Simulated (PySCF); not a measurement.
CH₈BN₂OSi (doublet)

```xyz
14

B     2.6352    0.1633    0.1770
N     1.3496   -0.1509    0.5937
Si   -0.1064   -0.2092   -0.3442
N    -0.4938    1.3709   -0.9094
O    -1.1888   -0.6750    0.7855
C    -2.4994   -0.9012    0.7240
H     2.7972    0.4346   -0.9517
H     3.5247    0.1452    0.9401
H     1.2165   -0.3898    1.5652
H    -0.0181   -1.2417   -1.3817
H    -1.4077    1.5557   -1.2911
H     0.2066    1.9021   -1.3996
H    -3.0407   -0.7529   -0.1911
H    -2.9756   -1.2514    1.6164
```

Geometry: GFN2-xTB.

Level of theory: UKS B3LYP, pcH-1 on B C H N O Si, non-relativistic, mean-field spin-orbit, GIAO (PySCF 2.14.0, density-fitted response routines).

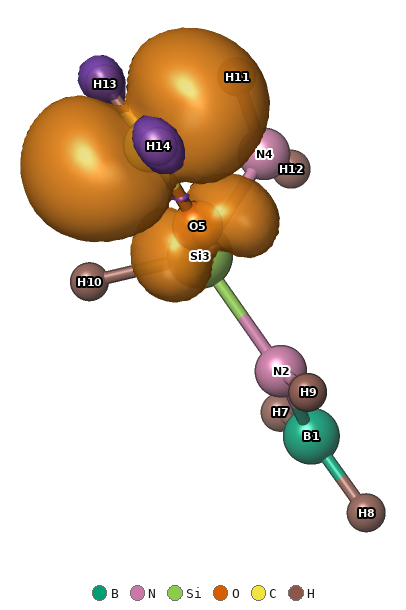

Figure 1. Isosurfaces of the spin density (α minus β) at +0.02 (orange) and −0.02 e/Å³ (purple), seen at an oblique angle.

### Which atoms carry the spin?

The unpaired spin (1 electron) lies mostly on C6 (about 0.7) and O5 (about 0.2), in electrons by Hirshfeld's partition.

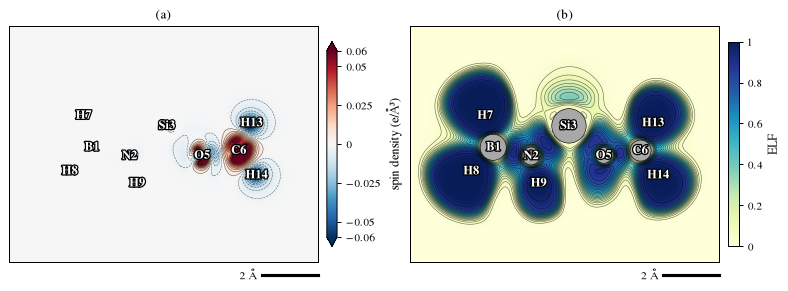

Figure 2. (a) spin density; (b) electron localisation function on the plane of atoms N2, B1 and H7. Grey discs cover the atomic cores in the ELF map.

### What does the map show?

- The plane passes through B, N, Si, O, C and H nuclei.
- C–O (1.33 Å): the ELF peaks at about 0.90 between the atoms, as expected for a polar covalent bond.
- B–N (1.39 Å): the ELF peaks at about 0.95 between the atoms: a polar covalent bond.
- Si–O (1.63 Å): the ELF peaks at about 0.85 between the atoms: a shared but strongly polarised pair.
- Si–N (1.73 Å): the ELF peaks at about 0.95 between the atoms; a polar covalent bond.
- N–H (1.01 Å): the ELF climbs to about 1 towards the hydrogen, as it does in any bond to H; a covalent bond by its length.
- The ELF also peaks beside O5, away from the bonds: non-bonding electrons, paired or unpaired.

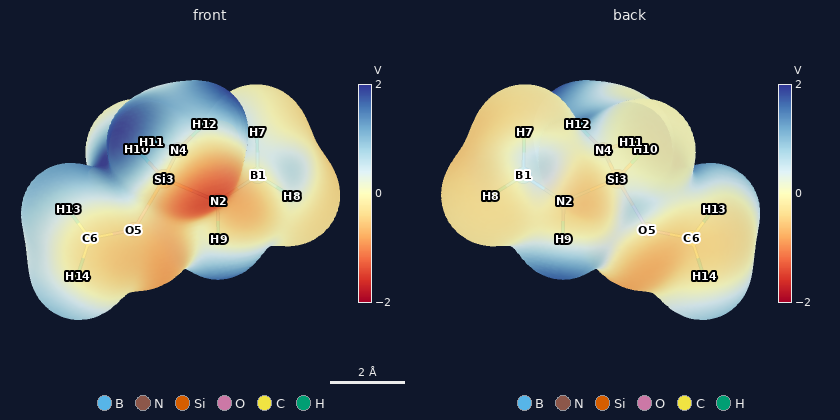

Figure 3. The electrostatic potential painted on the density surface at 0.002 e/bohr³, seen from the front and from behind; red is negative and blue positive.

### Where is the surface potential most negative and most positive?

The most negative region (about −1.4 V) lies over N4, the most positive (about +1.9 V) over Si3 and H11. N4 is a likely acceptor of a hydrogen bond.

Time and hardware: the PySCF run behind this (14 atoms in its input) took 49 s (wall time) on one thread of Arm Neoverse V2, with a peak memory of 0.92 GiB. The host was shared with other jobs, which can slow a run.
